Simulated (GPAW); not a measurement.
## Screening of a field by Bi2Te3 quintuple layer monolayer

Wanted: the out-of-plane polarisability of Bi2Te3 quintuple layer monolayer.

Program: GPAW 26.7.0. Level of theory: GPAW, PAW setups; layer in a repeated cell with vacuum, relaxation of atoms and in-plane cell, in the first sound run; inputs show where later runs differ. Results are calculated unless marked as measured.

## 1. Set-up

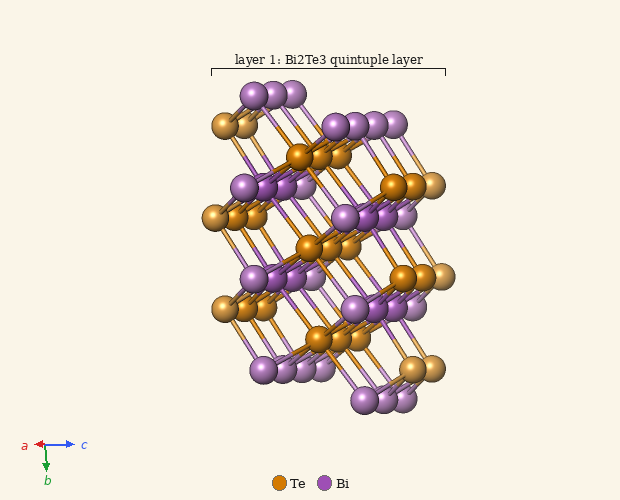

The cell as given, from the side, with the c axis across the page (tellurium orange, bismuth purple). 2×2×1 cells are drawn. Some periodic images of atoms are drawn too.

The cell holds 5 atoms: 3 Te and 2 Bi. Cell: a = 4.440 Å, b = 4.440 Å, c = 25.200 Å, α = 90.0°, β = 90.0°, γ = 120.0°. Vacuum lies along c.

## 2. Relaxing the atoms

Forces are removed first; all later runs use this geometry.

File run.py:

```python
import json
import numpy as np
from ase import Atoms
from ase.filters import FrechetCellFilter
from ase.optimize import BFGS
from gpaw import GPAW, PW

slab = Atoms(
    ['Te', 'Bi', 'Te', 'Bi', 'Te'],
    positions=[
        [-0.00000, 2.56344, 9.00000],
        [2.22000, 1.28172, 10.65000],
        [0.00000, 0.00000, 12.60000],
        [-0.00000, 2.56344, 14.55000],
        [2.22000, 1.28172, 16.20000]],
    cell=[[4.44, 0.0, 0.0], [-2.22, 3.84515, 0.0], [0.0, 0.0, 25.2]],
    pbc=[True, True, True])

slab.calc = GPAW(mode=PW(600), xc='PBE', kpts={'size': (9, 9, 1), 'gamma': True},
                 occupations={'name': 'fermi-dirac', 'width': 0.05}, nbands='160%',
                 convergence={'density': 1e-05}, maxiter=200,
                 symmetry={'tolerance': 1e-3}, txt='slab.txt')
result = {}
# The in-plane cell is free; stress needs a cell that repeats along all three vectors
path = []
opt = BFGS(FrechetCellFilter(slab, mask=[1, 1, 0, 0, 0, 1]), maxstep=0.2)
opt.attach(lambda: path.append((slab.get_potential_energy(), slab.positions.tolist(), slab.get_forces().tolist())))
result['relaxed'] = bool(opt.run(fmax=0.02, steps=45))
result['path'] = path
result['cell'] = slab.cell.tolist()
print('in-plane lattice', slab.cell.cellpar().round(4)[[0, 1, 5]])
energy = slab.get_potential_energy()
fermi = slab.calc.get_fermi_level()
v = slab.calc.get_electrostatic_potential().mean((0, 1)) - fermi
n = slab.calc.get_pseudo_density().mean((0, 1))
L = slab.cell[2, 2]
z = np.arange(len(v)) * L / len(v)
low, high = slab.positions[:, 2].min(), slab.positions[:, 2].max()
below, above = np.interp([low - 6.8, high + 6.8], z, v)
slopes = [np.interp(x, z, np.gradient(v, z)) for x in (low - 6.8, high + 6.8)]
eps = np.array([[slab.calc.get_eigenvalues(k, s) for k in range(len(slab.calc.get_ibz_k_points()))]
                for s in range(slab.calc.get_number_of_spins())]) - fermi
top, bottom = eps[eps < 0].max(), eps[eps > 0].min()
dipole = slab.get_dipole_moment()[2]
print(f'energy {energy:.4f} eV, Fermi level {fermi:.4f} eV, dipole {dipole:.5f} e A')
print(f'potential 6.8 A off the faces, from the Fermi level: lower {below:.4f} eV, upper {above:.4f} eV')
print(f'slope of the potential there: lower {slopes[0]:.5f}, upper {slopes[1]:.5f} eV/A')
print(f'nearest levels on the mesh: {top:.4f} and {bottom:.4f} eV')
print('magnetic moment', round(slab.get_magnetic_moment(), 3))
result.update(energy=energy, fermi=fermi, dipole=dipole, below=below, above=above, slopes=slopes, edges=[top, bottom],
              z=z.tolist(), v=v.tolist(), n=n.tolist(), positions=slab.positions.tolist(),
              forces=slab.get_forces(apply_constraint=False).tolist(), moments=slab.get_magnetic_moments().tolist())
json.dump(result, open('result.json', 'w'))
```

Started as:

```bash
> OMP_NUM_THREADS=1 OPENBLAS_NUM_THREADS=1 python run.py
```

What it wrote:

```text
Step          Energy          fmax
BFGS:    0      -20.037400        0.397850
BFGS:    1      -20.044160        0.355613
BFGS:    2      -20.074396        0.265006
BFGS:    3      -20.076951        0.259425
BFGS:    4      -20.085552        0.164367
BFGS:    5      -20.089821        0.169084
BFGS:    6      -20.092029        0.140362
BFGS:    7      -20.093337        0.115422
BFGS:    8      -20.095901        0.152623
BFGS:    9      -20.099989        0.163924
BFGS:   10      -20.104477        0.113425
BFGS:   11      -20.106476        0.037871
BFGS:   12      -20.106822        0.007988
in-plane lattice [  4.4219   4.4219 120.    ]
energy -20.1068 eV, Fermi level -0.6355 eV, dipole -0.00100 e A
potential 6.8 A off the faces, from the Fermi level: lower 4.9088 eV, upper 4.9088 eV
slope of the potential there: lower 0.00008, upper -0.00008 eV/A
nearest levels on the mesh: -0.5291 and 0.4001 eV
magnetic moment 0.0
```

Run time: 24 min. Hardware: 1 thread of Arm Neoverse V2, shared host; peak memory 0.68 GiB.

Numbers from this step:

* dipole along the normal: -1.00e-3 e·Å
* levels nearest the Fermi level on the mesh: -0.5291, 0.4001 eV from the Fermi level

The electrostatic potential energy of an electron (without an applied field's), less the Fermi level, planar mean oscillates, so the rows of the table below give means over windows of 2.01 Å about each position, cut where the curve ends. Its maxima inside the range that stand out by 2 % of the span (Å: eV): 9.6: -3.44, 11.6: -0.562, 13.6: -0.562, 15.6: -3.44. Its minima: 8.8: -11.9, 10.5: -12.7, 12.6: -11.7, 14.7: -12.7, 16.4: -11.9.

The electrostatic potential energy of an electron (without an applied field's), less the Fermi level, planar mean by z; means over each step:

```csv
z (Å),"electrostatic potential energy of an electron (without an applied field's), less the Fermi level, planar mean (eV)"
1.00,4.91
3.01,4.91
5.02,4.91
7.03,4.05
9.04,-6.43
11.05,-6.06
13.06,-5.43
15.07,-7.60
17.08,-2.58
19.09,4.84
21.10,4.91
23.11,4.91
```

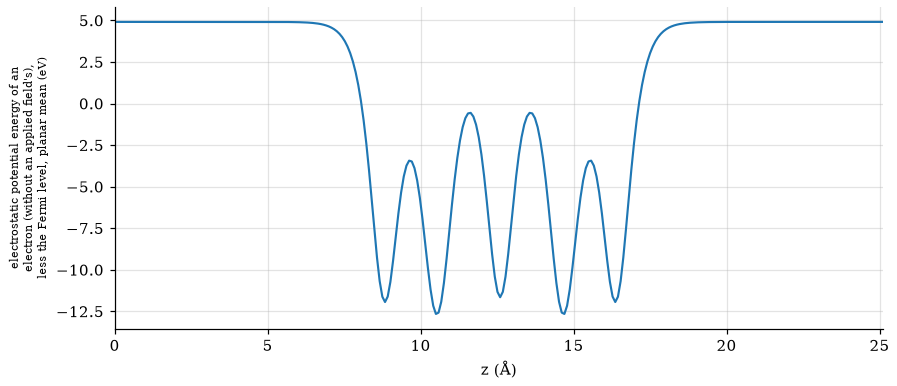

Electrostatic potential energy of an electron (without an applied field's), less the Fermi level, planar mean against z.

The pseudo valence density, planar mean oscillates, so the rows of the table below give means over windows of 2.28 Å about each position, cut where the curve ends. Its maxima inside the range that stand out by 2 % of the span (Å: e/Å³): 8.2: 0.191, 10.5: 0.872, 12.1: 0.224, 13.1: 0.224, 14.7: 0.872, 17.0: 0.191. Its minima: 8.8: 0.0817, 11.6: 0.183, 12.6: 0.0786, 13.7: 0.183, 16.4: 0.0817.

Table of pseudo valence density, planar mean by z; means over each step:

```csv
z (Å),"pseudo valence density, planar mean (e/Å³)"
3.42,2.2e-6
5.70,0.00121
7.98,0.0969
10.26,0.429
12.54,0.179
14.82,0.428
17.10,0.108
19.38,0.00170
21.66,3.1e-6
```

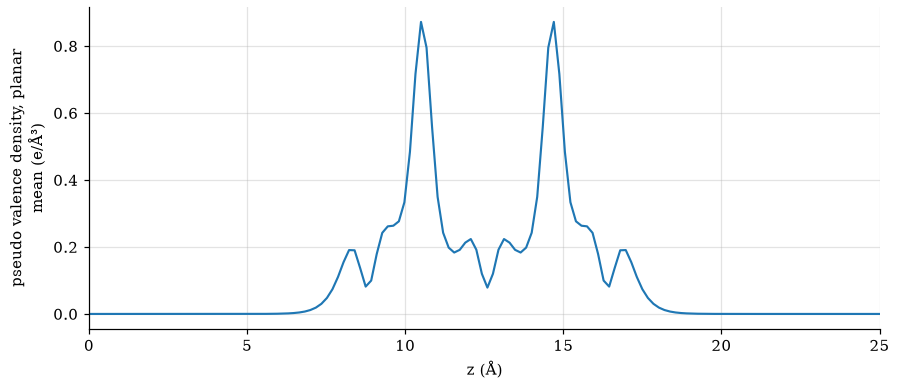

Pseudo valence density, planar mean, plotted against z.

The relaxation lowered the energy of the cell by 0.0694 eV (energies extrapolated to zero smearing; the optimiser's log prints free energies). The largest force left on a free atom is 0.0033 eV/Å.

## 3. The slab's potential

The work function is the vacuum plateau of the electrostatic potential less the Fermi level; a dipole layer lets the two faces have plateaus of their own.

This step: GPAW, PAW setups; slab in vacuum (GPAW 26.7.0).

The cell differs from the one that the last finished run ended in (c 25.200 → 25.561 Å).

Changes to run.py since step 2:

```diff
@@ -3,4 +3,2 @@
 from ase import Atoms
-from ase.filters import FrechetCellFilter
-from ase.optimize import BFGS
 from gpaw import GPAW, PW
@@ -10,23 +8,16 @@
     positions=[
-        [-0.00000, 2.56344, 9.00000],
-        [2.22000, 1.28172, 10.65000],
-        [0.00000, 0.00000, 12.60000],
-        [-0.00000, 2.56344, 14.55000],
-        [2.22000, 1.28172, 16.20000]],
-    cell=[[4.44, 0.0, 0.0], [-2.22, 3.84515, 0.0], [0.0, 0.0, 25.2]],
-    pbc=[True, True, True])
+        [-0.00000, 2.55298, 9.00000],
+        [2.21094, 1.27649, 10.71829],
+        [0.00000, -0.00000, 12.78066],
+        [-0.00000, 2.55298, 14.84303],
+        [2.21094, 1.27649, 16.56132]],
+    cell=[[4.42188, -0.0, 0.0], [-2.21094, 3.82946, 0.0], [0.0, 0.0, 25.5613]],
+    pbc=[True, True, False])
 
-slab.calc = GPAW(mode=PW(600), xc='PBE', kpts={'size': (9, 9, 1), 'gamma': True},
+slab.calc = GPAW(mode=PW(400), xc='PBE', kpts={'size': (9, 9, 1), 'gamma': True},
                  occupations={'name': 'fermi-dirac', 'width': 0.05}, nbands='160%',
                  convergence={'density': 1e-05}, maxiter=200,
+                 poissonsolver={'dipolelayer': 'xy'},
                  symmetry={'tolerance': 1e-3}, txt='slab.txt')
 result = {}
-# The in-plane cell is free; stress needs a cell that repeats along all three vectors
-path = []
-opt = BFGS(FrechetCellFilter(slab, mask=[1, 1, 0, 0, 0, 1]), maxstep=0.2)
-opt.attach(lambda: path.append((slab.get_potential_energy(), slab.positions.tolist(), slab.get_forces().tolist())))
-result['relaxed'] = bool(opt.run(fmax=0.02, steps=45))
-result['path'] = path
-result['cell'] = slab.cell.tolist()
-print('in-plane lattice', slab.cell.cellpar().round(4)[[0, 1, 5]])
 energy = slab.get_potential_energy()
```

What it wrote:

```text
energy -19.9888 eV, Fermi level -0.6951 eV, dipole -0.00065 e A
potential 6.8 A off the faces, from the Fermi level: lower 4.9108 eV, upper 4.9064 eV
slope of the potential there: lower 0.00007, upper -0.00007 eV/A
nearest levels on the mesh: -0.5293 and 0.4004 eV
magnetic moment 0.0
```

Wall time 66 s (1 thread); peak memory 0.3 GiB.

This step gave:

| Quantity | Value |
| --- | --- |
| dipole along the normal | -6.53e-4 e·Å |
| levels nearest the Fermi level on the mesh | -0.5293, 0.4004 eV from the Fermi level |
| upper work function | 4.906 eV |
| lower work function | 4.911 eV |
| upper ionisation energy | 5.436 eV |

The electrostatic potential energy of an electron (without an applied field's), less the Fermi level, planar mean oscillates, so the rows of the table below give means over windows of 2.02 Å about each position, cut where the curve ends. Its maxima inside the range that stand out by 2 % of the span (Å: eV): 9.8: -3.45, 11.8: -0.567, 13.7: -0.568, 15.8: -3.45. Its minima: 9.1: -11.9, 10.8: -12.6, 12.8: -11.7, 14.8: -12.6, 16.5: -11.9.

Table of electrostatic potential energy of an electron (without an applied field's), less the Fermi level, planar mean by z; means over each step:

```
z (Å)  electrostatic potential energy of an electron (without an applied field's), less the Fermi level, planar mean (eV)
 1.01                                                                                                                4.91
 3.03                                                                                                                4.91
 5.05                                                                                                                4.91
 7.07                                                                                                                4.32
 9.09                                                                                                               -5.95
11.11                                                                                                               -6.22
13.13                                                                                                               -5.41
15.15                                                                                                               -7.35
17.17                                                                                                               -3.18
19.19                                                                                                                4.82
21.21                                                                                                                4.91
23.23                                                                                                                4.91
25.25                                                                                                                4.91
```

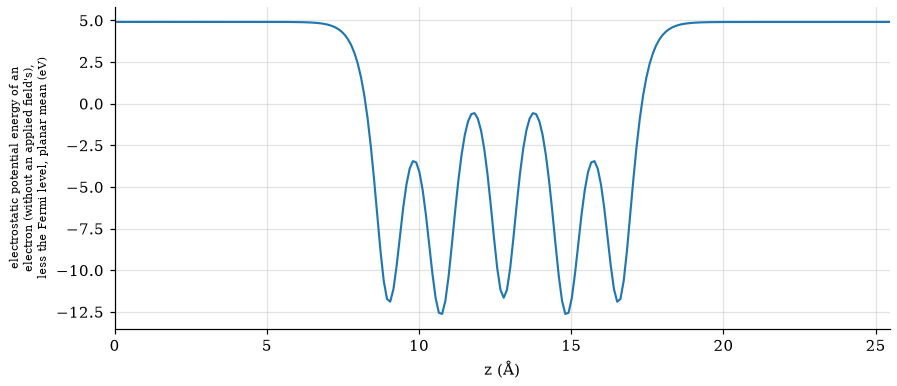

Electrostatic potential energy of an electron (without an applied field's), less the Fermi level, planar mean against z.

The pseudo valence density, planar mean oscillates, so the rows of the table below give means over windows of 2.13 Å about each position, cut where the curve ends. Its maxima inside the range that stand out by 2 % of the span (Å: e/Å³): 8.5: 0.196, 10.7: 0.859, 12.1: 0.219, 13.4: 0.219, 14.9: 0.859, 17.0: 0.196. Its minima: 8.9: 0.0795, 11.7: 0.184, 12.8: 0.0786, 13.8: 0.184, 16.6: 0.0795.

The pseudo valence density, planar mean by z; means over each step:

```
z (Å)  pseudo valence density, planar mean (e/Å³)
 3.19                                           0
 5.32                                      2.2e-4
 7.46                                      0.0561
 9.58                                       0.290
11.71                                       0.319
13.84                                       0.319
15.97                                       0.290
18.11                                      0.0562
20.23                                      2.2e-4
22.36                                           0
```

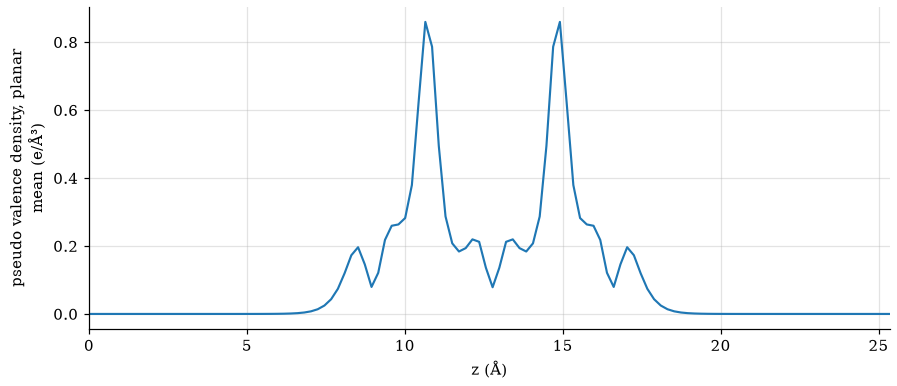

Pseudo valence density, planar mean against z.

The layer is gapped, so the Fermi level lies somewhere inside the gap, set by smearing and numerics, and these work functions are no property of the material; the band edges below the vacuum level are. The potential is flat to 6.9e-5 eV/Å where it is read, so the vacuum is wide enough.

## 4. Field on

A uniform field along the normal polarises the slab; the atoms stay fixed, so this is the electronic response alone.

Changes to run.py since step 3:

```diff
@@ -4,2 +4,3 @@
 from gpaw import GPAW, PW
+from gpaw.external import ConstantElectricField
 
@@ -20,2 +21,3 @@
                  poissonsolver={'dipolelayer': 'xy'},
+                 external=ConstantElectricField(-0.2, [0, 0, 1]),
                  symmetry={'tolerance': 1e-3}, txt='slab.txt')
```

What it wrote:

```text
energy -20.0074 eV, Fermi level -0.6969 eV, dipole -0.18573 e A
potential 6.8 A off the faces, from the Fermi level: lower 3.9195 eV, upper 5.9043 eV
slope of the potential there: lower 0.00008, upper -0.00006 eV/A
nearest levels on the mesh: -0.5285 and 0.4000 eV
magnetic moment 0.0
```

The job ended after 4.3 min (1 thread; peak memory 0.52 GiB).

Numbers from this step:

* dipole along the normal: -0.1857 e·Å
* levels nearest the Fermi level on the mesh: -0.5285, 0.4000 eV from the Fermi level
* potential below the slab, the applied field's own ramp left out: 3.920 eV from the Fermi level
* potential above the slab, the applied field's own ramp left out: 5.904 eV from the Fermi level

The electrostatic potential energy of an electron (without an applied field's), less the Fermi level, planar mean oscillates, so the rows of the table below give means over windows of 2.02 Å about each position, cut where the curve ends. Its maxima inside the range that stand out by 2 % of the span (Å: eV): 9.8: -4.03, 11.8: -0.757, 13.7: -0.379, 15.8: -2.86, 21.8: 5.90. Its minima: 9.1: -12.6, 10.8: -13.0, 12.8: -11.7, 14.8: -12.2, 16.5: -11.2.

The electrostatic potential energy of an electron (without an applied field's), less the Fermi level, planar mean by z; means over each step:

```
z (Å)  electrostatic potential energy of an electron (without an applied field's), less the Fermi level, planar mean (eV)
 1.01                                                                                                                4.01
 3.03                                                                                                                3.92
 5.05                                                                                                                3.92
 7.07                                                                                                                3.36
 9.09                                                                                                               -6.67
11.11                                                                                                               -6.54
13.13                                                                                                               -5.34
15.15                                                                                                               -6.89
17.17                                                                                                               -2.34
19.19                                                                                                                5.81
21.21                                                                                                                5.90
23.23                                                                                                                5.90
25.25                                                                                                                5.82
```

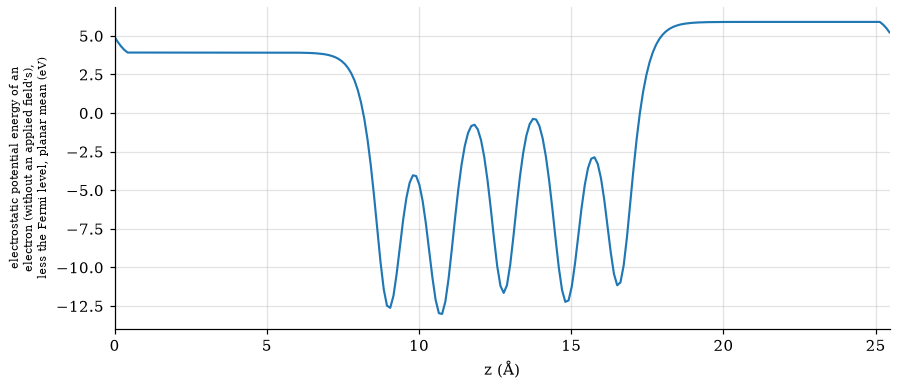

Electrostatic potential energy of an electron (without an applied field's), less the Fermi level, planar mean against z.

The dipole is now -0.186 e Å, against -6.5e-4 in the run without a field.

## 5. In a field

Changes to run.py since step 4:

```diff
@@ -21,3 +21,3 @@
                  poissonsolver={'dipolelayer': 'xy'},
-                 external=ConstantElectricField(-0.2, [0, 0, 1]),
+                 external=ConstantElectricField(-0.1, [0, 0, 1]),
                  symmetry={'tolerance': 1e-3}, txt='slab.txt')
```

What it wrote:

```text
energy -19.9935 eV, Fermi level -0.6956 eV, dipole -0.09287 e A
potential 6.8 A off the faces, from the Fermi level: lower 4.4132 eV, upper 5.4056 eV
slope of the potential there: lower 0.00008, upper -0.00006 eV/A
nearest levels on the mesh: -0.5291 and 0.4003 eV
magnetic moment 0.0
```

The job ended after 4.6 min (1 thread; peak memory 0.52 GiB).

Numbers from this step:

| Quantity | Value |
| --- | --- |
| dipole along the normal | -0.09287 e·Å |
| levels nearest the Fermi level on the mesh | -0.5291, 0.4003 eV from the Fermi level |
| potential below the slab, the applied field's own ramp left out | 4.413 eV from the Fermi level |
| potential above the slab, the applied field's own ramp left out | 5.406 eV from the Fermi level |

The electrostatic potential energy of an electron (without an applied field's), less the Fermi level, planar mean oscillates, so the rows of the table below give means over windows of 2.02 Å about each position, cut where the curve ends. Its maxima inside the range that stand out by 2 % of the span (Å: eV): 9.8: -3.74, 11.8: -0.662, 13.7: -0.473, 15.8: -3.16. Its minima: 9.1: -12.3, 10.8: -12.8, 12.8: -11.7, 14.8: -12.4, 16.5: -11.5.

The electrostatic potential energy of an electron (without an applied field's), less the Fermi level, planar mean by z; means over each step:

```csv
z (Å),"electrostatic potential energy of an electron (without an applied field's), less the Fermi level, planar mean (eV)"
1.01,4.46
3.03,4.41
5.05,4.41
7.07,3.84
9.09,-6.31
11.11,-6.38
13.13,-5.37
15.15,-7.12
17.17,-2.76
19.19,5.32
21.21,5.41
23.23,5.41
25.25,5.37
```

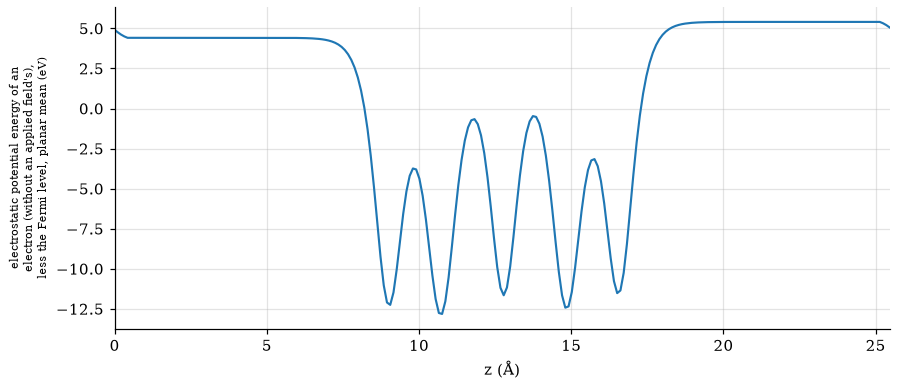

Electrostatic potential energy of an electron (without an applied field's), less the Fermi level, planar mean against z.

The dipole is now -0.0929 e Å, against -6.5e-4 in the run without a field.

## 6. Field on

Changes to run.py since step 5:

```diff
@@ -21,3 +21,3 @@
                  poissonsolver={'dipolelayer': 'xy'},
-                 external=ConstantElectricField(-0.1, [0, 0, 1]),
+                 external=ConstantElectricField(-0.05, [0, 0, 1]),
                  symmetry={'tolerance': 1e-3}, txt='slab.txt')
```

What it wrote:

```text
energy -19.9900 eV, Fermi level -0.6952 eV, dipole -0.04643 e A
potential 6.8 A off the faces, from the Fermi level: lower 4.6607 eV, upper 5.1569 eV
slope of the potential there: lower 0.00007, upper -0.00007 eV/A
nearest levels on the mesh: -0.5293 and 0.4004 eV
magnetic moment 0.0
```

Run time: 4.2 min. Hardware: 1 thread; peak memory 0.52 GiB.

(Part 1 of 2 ends here.)

[Logs are printed without paths, hosts, clocks, repeated set-up lines and the standing remarks that a program may print on its own settings, such as how far it seeks lower states.]

[Hosts, paths, dates, database ids (printed as entryN), source tags and the programs' standing remarks are cut or masked in the printed files.]
